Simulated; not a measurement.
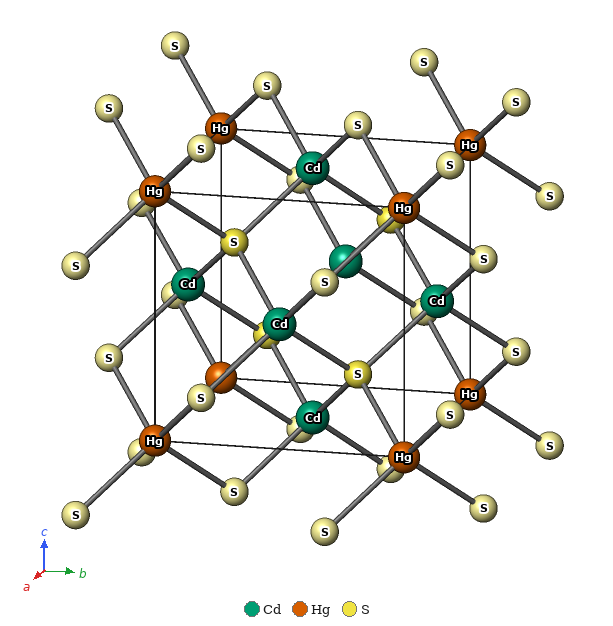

Shown here is a ball-and-stick view of the crystal, taken slightly off an axis. The conventional unit cell is outlined; an atom on or near a face, edge or corner is repeated at each equivalent position. Bonded neighbours in the next cells are drawn too, in fainter colours.

Cd$_{3}$HgS$_{4}$, space group P-43m (No. 215), a = 5.942 Å, b = 5.942 Å, c = 5.942 Å, α = 90.00°, β = 90.00°, γ = 90.00°. Starting structure: a structure type filled with these elements by a generator (whether the compound takes this form wasn't checked). Earlier steps of the study, as a rule a relaxation of our own, may have changed the cell and positions, so they can lie some per cent off the listed ones. It was the input of a calculation with the program.

This one geometry was computed with an electronic-structure code (DFT, plane waves, PAW) at three levels of theory: PBE with spin-orbit coupling, PBE and PBEsol.

> Which level gives the highest pressure at this volume, and what does that say about its equilibrium volume?

Highest: PBE with spin-orbit coupling (-0.2 GPa) and PBE (0.0 GPa), which points to the largest equilibrium volume. Lowest, with the smallest volume: PBEsol (-2.9 GPa). Levels within 0.5 GPa of each other can't be told apart.

> How does the band gap change with the level of theory?

PBEsol: a gap of 0.49 eV, direct; PBE with spin-orbit coupling: a gap of 0.61 eV, direct; PBE: a gap of 0.62 eV, direct.

> Collect the results in a table.

| level | cutoff (eV) | k-mesh of the run's cell | gap (eV) | pressure (GPa) |
| --- | --- | --- | --- | --- |
| PBE with spin-orbit coupling | 420 | 6×6×6 | 0.61 | -0.2 |
| PBE | 420 | 6×6×6 | 0.62 | 0.0 |
| PBEsol | 420 | 6×6×6 | 0.49 | -2.9 |

Gaps are taken on the k-mesh, the band path or extra points of each run.

Wall times with 8 atoms in the input: PBEsol single point, 5.2 min; PBE single point, 5.3 min; PBE single point with spin-orbit coupling, 12 min. They ran on one thread of AMD EPYC (Zen 3). Launch command: `dft run input.yaml --threads 1 --pin off --max-ram 2560MiB --backend cpu --events-out ev --progress --plain --runs-dir out`. The times give a sense of scale, and aren't a controlled comparison. The hosts were shared with other jobs. The program was a development build.
